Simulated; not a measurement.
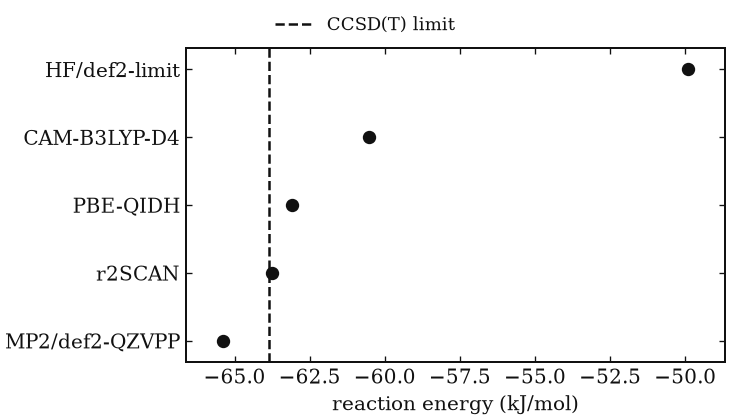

Electronic reaction energy of CH₈Ge₂ ([CH3][GeH2][GeH3]) + GeSiH₆ ([SiH3][GeH3]) → Ge₃SiH₁₀ ([SiH3][GeH2][GeH2][GeH3]) + CH₄ (C) (SMILES in brackets) at several levels (functionals in def2-TZVPP unless a basis is named), isolated molecules at PBE0-D4 triple-zeta geometries, minima by their frequencies, no zero-point or thermal terms. The line is frozen-core CCSD(T) at the basis limit (MP2 extrapolated from triple and quadruple zeta, plus CCSD(T) less MP2 in a smaller set). PBE-QIDH holds a correlation term that converges slowly with the basis, so part of the distance to the limit is basis error. No dispersion term is added to PBE-QIDH and r2SCAN. The distance of MP2/def2-QZVPP to the limit includes basis error.

> What do zero-point energy and temperature add?

Zero-point change 3.8 kJ/mol; at 298.15 K and 1 bar the CCSD(T) limit plus thermal terms gives an enthalpy of reaction of −56.3 and a free energy of −54.5 kJ/mol (harmonic PBE0-D4 modes, ideal gas).

> Give the values.

| level | kJ/mol | less CCSD(T) limit |
| --- | --- | --- |
| HF/def2-limit | −49.9 | 13.9 |
| CAM-B3LYP-D4 | −60.5 | 3.3 |
| PBE-QIDH | −63.1 | 0.8 |
| r2SCAN | −63.8 | 0.1 |
| MP2/def2-QZVPP | −65.4 | −1.5 |
| CCSD(T) limit | −63.8 | 0.0 |

Caveats: no scalar relativity up to krypton; outer-core shells are correlated without core-valence functions, which makes the correlated values less sure; one conformer of each flexible molecule.
